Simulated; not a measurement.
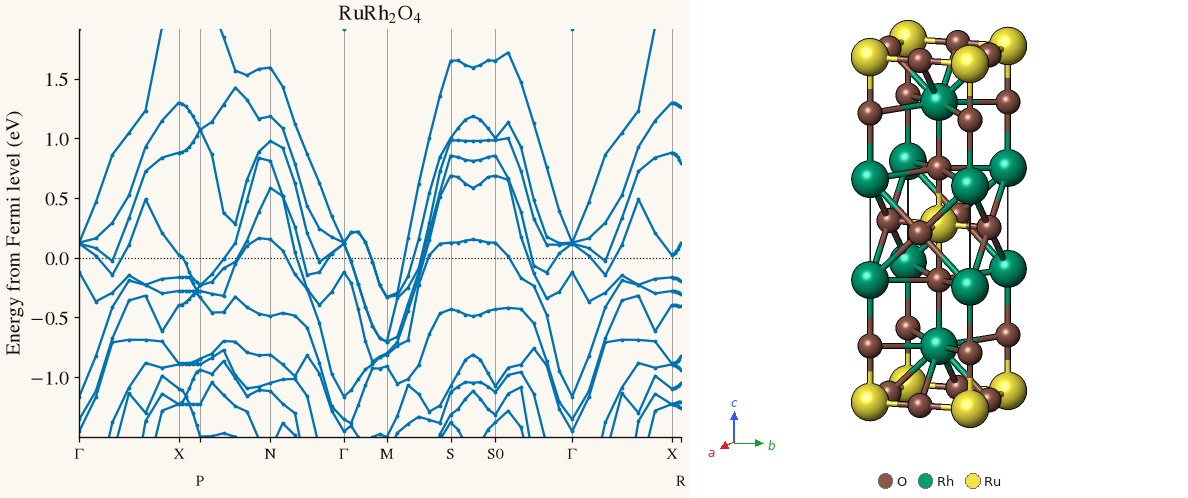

Band structure, beside the structure. Energies are counted from the Fermi level. The path runs straight from each named point to the next. The path has few k points, so lines between them are rough.

System: RuRh₂O₄, space group I4/mmm (No. 139), 7 atoms in the cell, a structure borrowed from another compound.

```cif
data_structure
_symmetry_space_group_name_H-M 'I4/mmm'
_symmetry_Int_Tables_number 139
_cell_length_a 3.3374
_cell_length_b 3.3374
_cell_length_c 10.9456
_cell_angle_alpha 90.000
_cell_angle_beta 90.000
_cell_angle_gamma 90.000
_cell_volume 121.91
loop_
_atom_site_label
_atom_site_type_symbol
_atom_site_symmetry_multiplicity
_atom_site_Wyckoff_symbol
_atom_site_fract_x
_atom_site_fract_y
_atom_site_fract_z
_atom_site_occupancy
O1 O 4 c 0.50000 0.00000 0.00000 1
Rh1 Rh 4 e 0.50000 0.50000 0.85380 1
Ru1 Ru 2 a 0.00000 0.00000 0.00000 1
O2 O 4 e 0.50000 0.50000 0.66250 1
```

Level of theory: DFT with r2SCAN, PAW plane waves, no spin polarisation, 9×9×9 k mesh, Fermi-Dirac smearing of 0.026 eV.

Q: Does this material conduct, going by its bands?

A: A metal: bands cross the Fermi level along this path.

Q: Which levels at S0 lie nearest to the Fermi level?

A: At S0 the nearest levels lie 0.43 eV below and 0.13 eV above the Fermi level.

The structure was built from a prototype or by substitution, so it need not be a known phase. The atoms aren't at rest in this cell (largest force 5.9 eV/Å), so the relaxed material can differ. The cell is at 124 GPa in this functional.

Run time: the run behind this (7 atoms in its input) took 82 s on one thread (processor not recorded). The program was a development build.
